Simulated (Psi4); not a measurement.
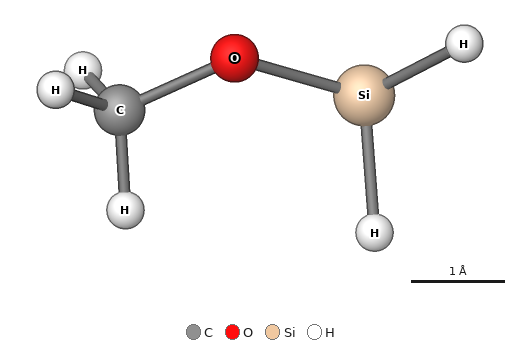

*The structure (ball-and-stick view, seen at a tilt).*

Bond lengths as drawn: C–H 1.09 to 1.10 Å, C–O 1.41 Å, H–Si 1.49 to 1.50 Å and O–Si 1.64 Å.

**Energy and gradient calculation of CH5OSi**

CH5OSi, multiplicity 2, SMILES CO[SiH2], computed with PBE0/6-311+G**, UKS (Psi4 1.11).

The geometry comes from this level: PBE0-D4/def2-TZVP.

**The input (input.dat)**
```
memory 1.6 GB

molecule {
  0 2
  C     -0.271800     1.080800     0.340700
  O     -0.195600     0.114500    -0.681700
  Si    -0.003400    -1.496100    -0.407900
  H     -0.113000     2.063100    -0.106900
  H      0.493600     0.918800     1.108600
  H     -1.256300     1.070300     0.819300
  H      0.350800    -2.094700    -1.723600
  H      1.087900    -1.713800     0.595800
  symmetry c1
}

set basis 6-311+G**
set reference uks
set scf_type df
set level_shift 0.5

gradient('pbe0')
print_variables()
```

Command:
```bash
psi4 -n 1 input.dat output.dat
```

**What the program printed**
```
Psi4 1.11 release

gradient() will perform analytic gradient computation.

   => Loading Basis Set <=

    Name: 6-311+G**
    Role: ORBITAL
    Keyword: BASIS

         ---------------------------------------------------------
                                   SCF
                              UKS Reference
                        1 Threads,   1525 MiB Core
         ---------------------------------------------------------

  ==> Geometry <==

    Molecular point group: c1
    Full point group: C1

    Geometry (in Angstrom), charge = 0, multiplicity = 2:

       Center              X                  Y                   Z               Mass
    ------------   -----------------  -----------------  -----------------  -----------------
         C           -0.174802333612     1.520223545033     0.628000765353    12.000000000000
         O           -0.098602333612     0.553923545033    -0.394399234647    15.994914619570
         SI           0.093597666388    -1.056676454967    -0.120599234647    27.976926534650
         H           -0.016002333612     2.502523545033     0.180400765353     1.007825032230
         H            0.590597666388     1.358223545033     1.395900765353     1.007825032230
         H           -1.159302333612     1.509723545033     1.106600765353     1.007825032230
         H            0.447797666388    -1.655276454967    -1.436299234647     1.007825032230
         H            1.184897666388    -1.274376454967     0.883100765353     1.007825032230

  Running in c1 symmetry.

  Rotational constants: A =      1.35437  B =      0.19447  C =      0.17936 [cm^-1]
  Rotational constants: A =  40603.13070  B =   5830.17474  C =   5377.09150 [MHz]
  Nuclear repulsion =  109.472985545356423

  Charge       = 0
  Multiplicity = 2
  Electrons    = 33
  Nalpha       = 17
  Nbeta        = 16

  ==> Algorithm <==

  SCF Algorithm Type is DF.
  DIIS enabled.
  MOM disabled.
  Fractional occupation disabled.
  Guess Type is SAD.
  Energy threshold   = 1.00e-08
  Density threshold  = 1.00e-08
  Integral threshold = 1.00e-12

  ==> Primary Basis <==

  Basis Set: 6-311+G**
    Blend: 6-311+G**
    Number of shells: 54
    Number of basis functions: 104
    Number of Cartesian functions: 107
    Spherical Harmonics?: true
    Max angular momentum: 2

  ==> DFT Potential <==

   => LibXC <=

    Version 7.1.2

   => Composite Functional: PBE0 <=

    PBE0 Hyb-GGA Exchange-Correlation Functional

    Deriv               =              1
    GGA                 =           TRUE
    Meta                =          FALSE

    Exchange Hybrid     =           TRUE
    MP2 Hybrid          =          FALSE

   => Exchange Functionals <=

    0.7500   Perdew, Burke & Ernzerhof

   => Exact (HF) Exchange <=

    0.2500               HF

   => Correlation Functionals <=

    1.0000   Perdew, Burke & Ernzerhof

   => LibXC Density Thresholds  <==

    XC_HYB_GGA_XC_PBEH:  1.00E-15

   => Molecular Quadrature <=

    Radial Scheme          =       TREUTLER
    Pruning Scheme         =           NONE
    Nuclear Scheme         =       TREUTLER

    Blocking Scheme        =         OCTREE
    BS radius alpha        =              1
    Pruning alpha          =              1
    Radial Points          =             75
    Spherical Points       =            302
    Total Points           =         174488
    Total Blocks           =           1359
    Max Points             =            256
    Max Functions          =            104
    Weights Tolerance      =       1.00E-15

   => Loading Basis Set <=

    Name: (6-311+G** AUX)
    Role: JKFIT
    Keyword: DF_BASIS_SCF

  ==> Integral Setup <==

  DFHelper Memory: AOs need 0.044 GiB; user supplied 0.700 GiB.
  SCF_SUBTYPE=INCORE selected. In-core MEM_DF algorithm will be used.
  Using in-core AOs.

  ==> MemDFJK: Density-Fitted J/K Matrices <==

    J tasked:                   Yes
    K tasked:                   Yes
    wK tasked:                   No
    Memory [MiB]:               717
    Algorithm:                 Core
    Schwarz Cutoff:           1E-12
    Mask sparsity (%):       1.7012
    Fitting Condition:        1E-10

   => Auxiliary Basis Set <=

  Basis Set: (6-311+G** AUX)
    Blend: HEAVY-AUG-CC-PVTZ-JKFIT
    Number of shells: 152
    Number of basis functions: 504
    Number of Cartesian functions: 617
    Spherical Harmonics?: true
    Max angular momentum: 4

  Cached 100.0% of DFT collocation blocks in 0.417 [GiB].

  Minimum eigenvalue in the overlap matrix is 1.7223230760E-03.
  Reciprocal condition number of the overlap matrix is 2.1122353520E-04.
    Using symmetric orthogonalization.

  ==> Pre-Iterations <==

  SCF Guess: Superposition of Atomic Densities via on-the-fly atomic UHF (no occupation information).

   -------------------------
    Irrep   Nso     Nmo
   -------------------------
     A        104     104
   -------------------------
    Total     104     104
   -------------------------

  ==> Iterations <==

                           Total Energy        Delta E     RMS |[F,P]|

   @DF-UKS iter SAD:  -405.00880013959187   -4.05009e+02   0.00000e+00
   @DF-UKS iter   1:  -405.35365665045941   -3.44857e-01   7.07965e-03 ADIIS/DIIS
   @DF-UKS iter   2:  -404.91499213599138    4.38665e-01   1.18012e-02 ADIIS/DIIS/SHIFT
   @DF-UKS iter   3:  -405.46406842304111   -5.49076e-01   4.30858e-03 ADIIS/DIIS
   @DF-UKS iter   4:  -405.57441615490632   -1.10348e-01   7.35935e-04 ADIIS/DIIS
   @DF-UKS iter   5:  -405.57748665220680   -3.07050e-03   2.18379e-04 ADIIS/DIIS
   @DF-UKS iter   6:  -405.57772480218711   -2.38150e-04   4.45448e-05 DIIS
   @DF-UKS iter   7:  -405.57774527810216   -2.04759e-05   1.44943e-05 DIIS
   @DF-UKS iter   8:  -405.57774821999851   -2.94190e-06   4.46884e-06 DIIS
   @DF-UKS iter   9:  -405.57774848879853   -2.68800e-07   1.25336e-06 DIIS
   @DF-UKS iter  10:  -405.57774850225383   -1.34553e-08   2.94166e-07 DIIS
   @DF-UKS iter  11:  -405.57774850317605   -9.22228e-10   8.04280e-08 DIIS
   @DF-UKS iter  12:  -405.57774850324540   -6.93490e-11   1.82241e-08 DIIS
   @DF-UKS iter  13:  -405.57774850324995   -4.54747e-12   4.46903e-09 DIIS
  Energy and wave function converged.

  ==> Post-Iterations <==

   Electrons on quadrature grid:
      Nalpha   =   16.9999886262 ; deviation = -1.137e-05
      Nbeta    =   15.9999928062 ; deviation = -7.194e-06
      Ntotal   =   32.9999814324 ; deviation = -1.857e-05

   @Spin Contamination Metric:   1.663171895E-03
   @S^2 Expected:                7.500000000E-01
   @S^2 Observed:                7.516631719E-01
   @S   Expected:                5.000000000E-01
   @S   Observed:                5.000000000E-01

    Orbital Energies [Eh]
    ---------------------

    Alpha Occupied:

       1A    -66.262501     2A    -19.217018     3A    -10.275263
       4A     -5.347903     5A     -3.685177     6A     -3.681855
       7A     -3.679586     8A     -1.060303     9A     -0.719881
      10A     -0.564063    11A     -0.480460    12A     -0.476419
      13A     -0.460369    14A     -0.369433    15A     -0.345784
      16A     -0.326592    17A     -0.215116

    Alpha Virtual:

      18A     -0.003834    19A      0.013249    20A      0.030780
      21A      0.044207    22A      0.045065    23A      0.055556
      24A      0.067564    25A      0.076264    26A      0.094634
      27A      0.102767    28A      0.114028    29A      0.156124
      30A      0.174920    31A      0.193043    32A      0.223541
      33A      0.230239    34A      0.239491    35A      0.271712
      36A      0.275263    37A      0.281537    38A      0.317987
      39A      0.357907    40A      0.383618    41A      0.413128
      42A      0.435148    43A      0.444758    44A      0.509929
      45A      0.541657    46A      0.580748    47A      0.597684
      48A      0.629192    49A      0.667094    50A      0.681726
      51A      0.739693    52A      0.836085    53A      0.913505
      54A      0.930340    55A      1.000736    56A      1.015223
      57A      1.142923    58A      1.168590    59A      1.207602
      60A      1.231992    61A      1.274339    62A      1.314906
      63A      1.374363    64A      1.446612    65A      1.463446
      66A      1.529965    67A      1.544538    68A      1.564854
      69A      1.584505    70A      1.628966    71A      1.671475
      72A      1.692812    73A      1.760677    74A      1.944605
      75A      2.032265    76A      2.102631    77A      2.130490
      78A      2.169925    79A      2.426184    80A      2.478757
      81A      2.487403    82A      2.518571    83A      2.562144
      84A      2.611573    85A      2.642652    86A      2.809234
      87A      2.904493    88A      2.990776    89A      3.046912
      90A      3.156111    91A      3.350887    92A      3.805888
      93A      3.826991    94A      4.045978    95A      5.035585
      96A      5.084892    97A      5.545194    98A      5.666374
      99A     11.383639   100A     11.485792   101A     11.554474
     102A     23.996312   103A     50.002703   104A    141.275637

    Beta Occupied:

       1A    -66.259256     2A    -19.213645     3A    -10.275382
       4A     -5.343810     5A     -3.679748     6A     -3.677286
       7A     -3.674847     8A     -1.053497     9A     -0.718327
      10A     -0.552860    11A     -0.475982    12A     -0.472910
      13A     -0.447382    14A     -0.361948    15A     -0.330910
      16A     -0.318283

    Beta Virtual:

      17A     -0.080331    18A      0.007904    19A      0.020160
      20A      0.036975    21A      0.048551    22A      0.057144
      23A      0.069812    24A      0.078939    25A      0.087549
      26A      0.102263    27A      0.112886    28A      0.123159
      29A      0.157671    30A      0.178681    31A      0.199125
      32A      0.225459    33A      0.235295    34A      0.244378
      35A      0.277274    36A      0.281114    37A      0.304017
      38A      0.326427    39A      0.366250    40A      0.394463
      41A      0.420808    42A      0.439329    43A      0.456229
      44A      0.530911    45A      0.543464    46A      0.585799
      47A      0.606055    48A      0.643626    49A      0.676467
      50A      0.699466    51A      0.766699    52A      0.845914
      53A      0.920371    54A      0.939543    55A      1.004133
      56A      1.020487    57A      1.145700    58A      1.176594
      59A      1.234608    60A      1.248695    61A      1.285504
      62A      1.318081    63A      1.386274    64A      1.447172
      65A      1.470788    66A      1.539489    67A      1.545487
      68A      1.566260    69A      1.593057    70A      1.636234
      71A      1.672222    72A      1.695572    73A      1.761759
      74A      1.954457    75A      2.032897    76A      2.108689
      77A      2.134508    78A      2.170818    79A      2.426536
      80A      2.479790    81A      2.488136    82A      2.519506
      83A      2.562930    84A      2.621410    85A      2.651747
      86A      2.810516    87A      2.913287    88A      2.994657
      89A      3.051701    90A      3.162424    91A      3.355447
      92A      3.806347    93A      3.827676    94A      4.048286
      95A      5.046932    96A      5.089329    97A      5.547780
      98A      5.676335    99A     11.396969   100A     11.488971
     101A     11.557630   102A     23.996210   103A     50.005638
     104A    141.279019

    Final Occupation by Irrep:
              A
    DOCC [    16 ]
    SOCC [     1 ]
    NA   [    17 ]
    NB   [    16 ]

  @DF-UKS Final Energy:  -405.57774850324995

   => Energetics <=

    Nuclear Repulsion Energy =            109.4729855453564227
    One-Electron Energy =                -776.4154362947729169
    Two-Electron Energy =                 289.0402764224150474
    DFT Exchange-Correlation Energy =     -27.6755741762485314
    Empirical Dispersion Energy =           0.0000000000000000
    VV10 Nonlocal Energy =                  0.0000000000000000
    Total Energy =                       -405.5777485032499499

  UHF NO Occupations:
  HONO-2 :   15  A 1.9999185
  HONO-1 :   16  A 1.9993663
  HONO-0 :   17  A 1.0000000
  LUNO+0 :   18  A 0.0006337
  LUNO+1 :   19  A 0.0000815
  LUNO+2 :   20  A 0.0000752
  LUNO+3 :   21  A 0.0000222

Computation Completed

Properties will be evaluated at   0.000000,   0.000000,   0.000000 [a0]

Properties computed using the SCF density matrix

 Multipole Moments:

 ------------------------------------------------------------------------------------
     Multipole            Electronic (a.u.)      Nuclear  (a.u.)        Total (a.u.)
 ------------------------------------------------------------------------------------

 L = 1.  Multiply by 2.5417464519 to convert [e a0] to [Debye]
 Dipole X            :         -0.9907140            0.9840238           -0.0066902
 Dipole Y            :         -2.0682987            2.2678168            0.1995182
 Dipole Z            :         -1.5147589            1.9920080            0.4772491
 Magnitude           :                                                    0.5173190

 ------------------------------------------------------------------------------------

	total time  =         11 seconds =       0.18 minutes

         ------------------------------------------------------------
                                   SCF GRAD
         ------------------------------------------------------------

  ==> Geometry <==

    Molecular point group: c1
    Full point group: C1

    Geometry (in Angstrom), charge = 0, multiplicity = 2:

       Center              X                  Y                   Z               Mass
    ------------   -----------------  -----------------  -----------------  -----------------
         C           -0.174802333612     1.520223545033     0.628000765353    12.000000000000
         O           -0.098602333612     0.553923545033    -0.394399234647    15.994914619570
         SI           0.093597666388    -1.056676454967    -0.120599234647    27.976926534650
         H           -0.016002333612     2.502523545033     0.180400765353     1.007825032230
         H            0.590597666388     1.358223545033     1.395900765353     1.007825032230
         H           -1.159302333612     1.509723545033     1.106600765353     1.007825032230
         H            0.447797666388    -1.655276454967    -1.436299234647     1.007825032230
         H            1.184897666388    -1.274376454967     0.883100765353     1.007825032230

  Nuclear repulsion =  109.472985545356423

  ==> Basis Set <==

  Basis Set: 6-311+G**
    Blend: 6-311+G**
    Number of shells: 54
    Number of basis functions: 104
    Number of Cartesian functions: 107
    Spherical Harmonics?: true
    Max angular momentum: 2

  ==> DFJKGrad: Density-Fitted SCF Gradients <==

    Gradient:                    1
    J tasked:                  Yes
    K tasked:                  Yes
    wK tasked:                  No
    Integrals threads:           1
    Memory [MiB]:             1144
    Schwarz Cutoff:          1E-12
    Fitting Condition:       1E-10

   => Auxiliary Basis Set <=

  Basis Set: (6-311+G** AUX)
    Blend: HEAVY-AUG-CC-PVTZ-JKFIT
    Number of shells: 152
    Number of basis functions: 504
    Number of Cartesian functions: 617
    Spherical Harmonics?: true
    Max angular momentum: 4

  ==> DFT Potential <==

   => LibXC <=

    Version 7.1.2

   => Composite Functional: PBE0 <=

    PBE0 Hyb-GGA Exchange-Correlation Functional

    Deriv               =              1
    GGA                 =           TRUE
    Meta                =          FALSE

    Exchange Hybrid     =           TRUE
    MP2 Hybrid          =          FALSE

   => Exchange Functionals <=

    0.7500   Perdew, Burke & Ernzerhof

   => Exact (HF) Exchange <=

    0.2500               HF

   => Correlation Functionals <=

    1.0000   Perdew, Burke & Ernzerhof

   => LibXC Density Thresholds  <==

    XC_HYB_GGA_XC_PBEH:  1.00E-15

   => Molecular Quadrature <=

    Radial Scheme          =       TREUTLER
    Pruning Scheme         =           NONE
    Nuclear Scheme         =       TREUTLER

    Blocking Scheme        =         OCTREE
    BS radius alpha        =              1
    Pruning alpha          =              1
    Radial Points          =             75
    Spherical Points       =            302
    Total Points           =         174488
    Total Blocks           =           1359
    Max Points             =            256
    Max Functions          =            104
    Weights Tolerance      =       1.00E-15

  -Total Gradient:
     Atom            X                  Y                   Z
    ------   -----------------  -----------------  -----------------
       1        0.000145409841    -0.001760974065    -0.000294798524
       2        0.000747649401    -0.007571517913     0.001243675596
       3       -0.000525456383     0.009478170893    -0.000239758488
       4       -0.000029192437    -0.000333608435     0.000302508043
       5       -0.000661717793     0.000051273460    -0.000539811620
       6        0.000817507375    -0.000001341545    -0.000239669390
       7        0.000055712127     0.000354034533     0.000462741467
       8       -0.000557259403    -0.000055405571    -0.000680696554

	total time  =          2 seconds =       0.03 minutes

  Variable Map:
  ----------------------------------------------------------------------------
  "CURRENT ENERGY"              =>    -405.577748503250
  "CURRENT REFERENCE ENERGY"    =>    -405.577748503250
  "DD SOLVATION ENERGY"         =>       0.000000000000
  "DFT FUNCTIONAL TOTAL ENERGY" =>    -405.577748503250
  "DFT TOTAL ENERGY"            =>    -405.577748503250
  "DFT VV10 ENERGY"             =>       0.000000000000
  "DFT XC ENERGY"               =>     -27.675574176249
  "GRID ELECTRONS ALPHA"        =>      16.999988626206
  "GRID ELECTRONS BETA"         =>      15.999992806174
  "GRID ELECTRONS TOTAL"        =>      32.999981432381
  "NUCLEAR REPULSION ENERGY"    =>     109.472985545356
  "ONE-ELECTRON ENERGY"         =>    -776.415436294773
  "PCM POLARIZATION ENERGY"     =>       0.000000000000
  "PE ENERGY"                   =>       0.000000000000
  "SCF ITERATION ENERGY"        =>    -405.577748503250
  "SCF ITERATIONS"              =>      13.000000000000
  "SCF TOTAL ENERGY"            =>    -405.577748503250
  "TWO-ELECTRON ENERGY"         =>     289.040276422415
  "XC GRID RADIAL POINTS"       =>      75.000000000000
  "XC GRID SPHERICAL POINTS"    =>     302.000000000000
  "XC GRID TOTAL POINTS"        =>  174488.000000000000

  Array Variable Map:
  ----------------------------------------------------------------------------
  "CURRENT DIPOLE"              =>      -0.006690153988 ... 0.477249113766 1 by 3
  "CURRENT GRADIENT"            =>       0.000145409841 ... -0.000680696554 8 by 3
  "DFT TOTAL GRADIENT"          =>       0.000145409841 ... -0.000680696554 8 by 3
  "SCF DIPOLE"                  =>      -0.006690153988 ... 0.477249113766 1 by 3
  "SCF TOTAL ENERGIES"          =>    -405.008800139592 ... -405.577748503250 1 by 14
  "SCF TOTAL GRADIENT"          =>       0.000145409841 ... -0.000680696554 8 by 3

    Psi4 run time: 0:00:12.53
```

**Results in brief**

```tsv
quantity	value
outcome	converged
total energy	−405.577749 hartree
basis functions	104
largest force	0.488 eV/Å
⟨S²⟩	0.752
dipole moment	1.31 D
hardware	1 thread of Intel Xeon (Sapphire Rapids), 64 GiB of memory available, shared host
wall time	14 s
peak memory	0.68 GiB
```
